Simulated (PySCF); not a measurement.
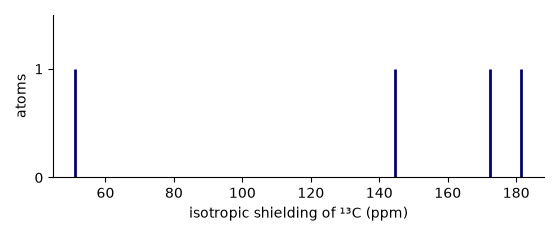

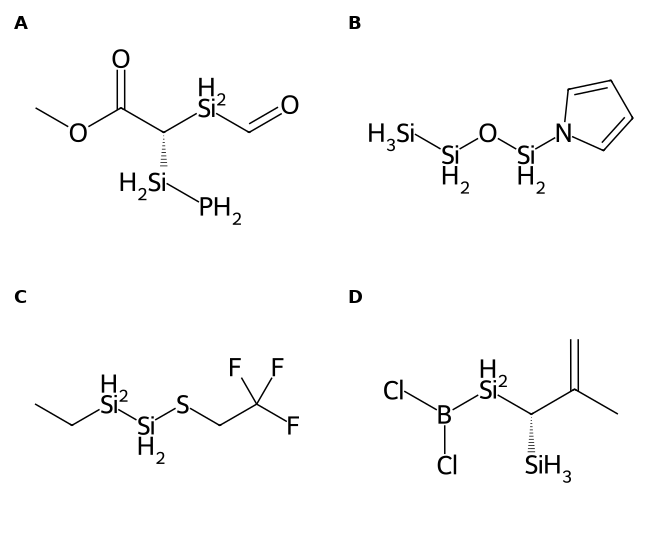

The sticks are computed shieldings of one of the molecules, for one fixed geometry (GFN2-xTB) with near-equal lines merged to their mean. Low shielding means a high chemical shift. Method: GIAO PBE0/pcSseg-1 NMR shielding, non-relativistic, gas phase (PySCF 2.14.0).

Which molecule gives this pattern?

Answer. C, `CC[SiH2][SiH2]SCC(F)(F)F`. Its 4 C atoms give lines at 51.2, 144.7, 172.3, 181.5 ppm.

The geometry is semi-empirical. Around B, P, Si such bond lengths and angles can be off by a tenth of an ångström or more and by several degrees, and values that hang on the shape move with them.

Timing: 4 timed runs behind this (PBE0/pcSseg-1 NMR shielding; inputs of 20 to 21 atoms) took 2.1 to 3.3 min of wall time each, on one thread of Intel Xeon at 2.5 GHz. The hosts were shared, so the times are rough.
